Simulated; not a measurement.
**Be2ZnO3: density, localisation and related maps**

Input file:

```
crystal:
  lattice:
    - [-1.4193126135, 4.3242012421, 2.0675688911]
    - [1.4193126135, -4.3242012421, 2.0675688911]
    - [1.4193126135, 4.3242012421, -2.0675688911]
  atoms:
    - { symbol: Be, position: [0.3317937802, 0.0033412534, 0.3284525269] }
    - { symbol: Be, position: [0.6748887265, 0.0033412534, 0.6715474731] }
    - { symbol: Zn, position: [0.0077626982, 0.0077626982, 0.0] }
    - { symbol: O, position: [0.4686640096, 0.2796831384, 0.1889808712] }
    - { symbol: O, position: [0.0907022672, 0.2796831384, 0.8110191288] }
    - { symbol: O, position: [0.6761885183, 0.1761885183, 0.5] }
basis:
  ecutwfc: 420
kpoints:
  mp_grid: { grid: [10, 10, 10] }
  band_path:
    path:
      - [[0.0, 0.0, 0.0], [0.5, -0.5, 0.5], [0.27693298, -0.27693298, 0.72306702]]
      - [[-0.27693298, 0.27693298, 0.27693298], [0.0, 0.0, 0.0], [0.30715421, 0.30715421, -0.30715421]]
      - [[0.69284579, -0.30715421, 0.30715421], [0.5, -0.5, 0.5]]
      - [[0.0, 0.0, 0.0], [0.0, 0.5, 0.0], [0.25, 0.25, 0.25], [0.5, 0.0, 0.0], [0.0, 0.0, 0.0], [0.0, 0.0, 0.5], [0.25, 0.25, 0.25]]
    npoints: 14
hamiltonian:
  xc: pbe
scf:
  occupations: { method: gaussian, width: 0.02 }
  n_extra_bands: 15
output:
  forces: true
  stress: true
  eigenvalues: true
  populations: true
  dos: { projected: true, de: 0.02, nscf_kmesh: { grid: [15, 15, 15] } }
  bader: true
  write_density: true
  write_potential: true
  elf: true
  volumetric_format: npy
```

Run with:

```sh
dft run input.yaml --threads 1 --pin off --max-ram 2560MiB --backend cpu --events-out ev --progress --plain --runs-dir out
```

Below, planes, directions and counts refer to the conventional cell (a = 2.84 Å, b = 8.65 Å, c = 4.14 Å, α = 90.00°, β = 90.00°, γ = 90.00°).

Space group Imm2; a generated structure, not necessarily the stable one.

Method: DFT PBE, scalar-relativistic, plane waves, PAW.

In a PAW calculation such maps are meaningful between the atoms, not at the nuclei.

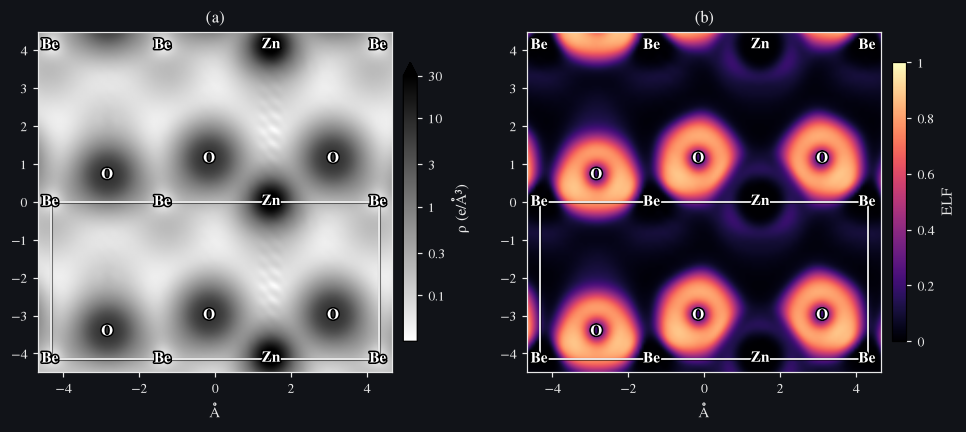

Figure 1. (a) valence charge density (pseudo); (b) electron localisation function on the (100) plane of the conventional cell.

### Describe what can be read from this map.

Atoms in the plane: Be, Zn and O. Be–O (1.65 Å): ρ at the midpoint is about 0.93 e/Å³; the ELF peaks at about 0.90 in the valence shell of O, 0.7 Å from its nucleus, and is about 0.85 at the midpoint. Zn–O (1.98 Å): the density is about 0.59 e/Å³ at the midpoint; the ELF peaks at about 0.80 in the valence shell of O, 0.6 Å from its nucleus, and is about 0.25 at the midpoint (no shared electron pair shows on this line). Between the atoms the lowest density in this plane is 0.03 e/Å³.

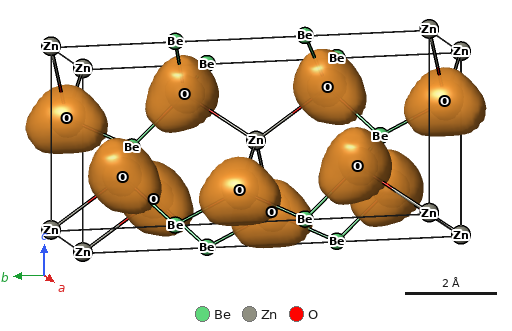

Figure 2. Isosurface of the electron localisation function at 0.75 (orange), seen at an oblique angle. Only the valence region is drawn (cores and ρ < 0.01 e/Å³ removed). Sticks mark near contacts.

### Where are the electrons localised?

At this value the surface marks out six regions wrapped around O (the valence shell of each), counted in one cell of 12 atoms. Any copies at cell faces, edges or corners count once. Profiles from the grid: Zn–O (1.97 Å): the ELF peaks at about 0.80 in the valence shell of O, 0.6 Å from its nucleus, and is about 0.25 at the midpoint; no shared electron pair shows on this line.

### What Bader charges does the calculation give?

Electrons move from Be and Zn towards O. Bader charges: Be +1.73, Zn +1.20 and O −1.59 to −1.48 e.

### Does the calculation give a band gap?

It is gapped, with a Kohn–Sham gap of 3.2 eV on the k-point mesh (the band edges may lie off the mesh, which would make the gap smaller).

Run time: the PBE single point behind this (6 atoms in its input) needed 2.3 min of wall time on one thread of Intel Xeon Platinum 8488C (Sapphire Rapids), with a peak memory of 0.74 GiB. The host was shared, so the time is rough. The program was a development build.
